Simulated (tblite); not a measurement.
## C$_{4}$H$_{2}$FN$_{3}$: nudged elastic band

- system: C$_{4}$H$_{2}$FN$_{3}$
- method: GFN2-xTB climbing-image nudged elastic band, gas phase (tblite 0.8.0)

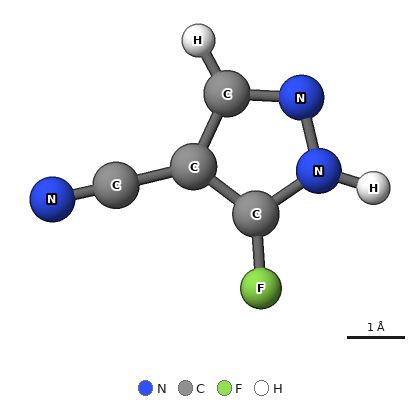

Figure 1. The structure (ball-and-stick view, seen on its broad side). Bond lengths as drawn: C–C 1.38 to 1.42 Å, C–F 1.32 Å, C–H 1.07 Å, C–N 1.15 to 1.34 Å, H–N 1.01 Å and N–N 1.34 Å.

The input:
```
{"job": {"xc": "GFN2-xTB", "basis": "xTB", "kind": "neb"}, "charge": 0, "multiplicity": 1}
N     -2.043295    -2.415707     0.742994
C     -1.741233    -1.311928     0.691885
C     -1.367946     0.039150     0.653319
C     -0.946651     0.860600     1.731916
N     -0.676364     2.075753     1.327127
N     -0.902327     2.096699     0.011146
C     -1.317985     0.896779    -0.430846
F     -1.596475     0.709698    -1.709702
H     -0.843619     0.582231     2.760700
H     -0.760754     2.938844    -0.526122
```

The first line tells a small driver script what to run in tblite; the rest is the geometry in Å.

Launch command:
```bash
OMP_NUM_THREADS=1 python <driver script> task.json out
```

What the program printed:
```
image   E - E0 / eV
  0       0.0000
  1       0.2400
  2       1.1936
  3       2.0689
  4       1.1342
  5       0.1927
  6      -0.0491
```

Results in brief:

```json
{"quantity": "outcome", "value": "converged"}
{"quantity": "forward barrier", "value": "2.069 eV"}
{"quantity": "hardware", "value": "1 CPU thread, shared host"}
{"quantity": "wall time", "value": "1.7 s"}
{"quantity": "peak memory", "value": "0.19 GiB"}
```

Hardware: one thread of Arm Neoverse N1. The machine was shared with other jobs.
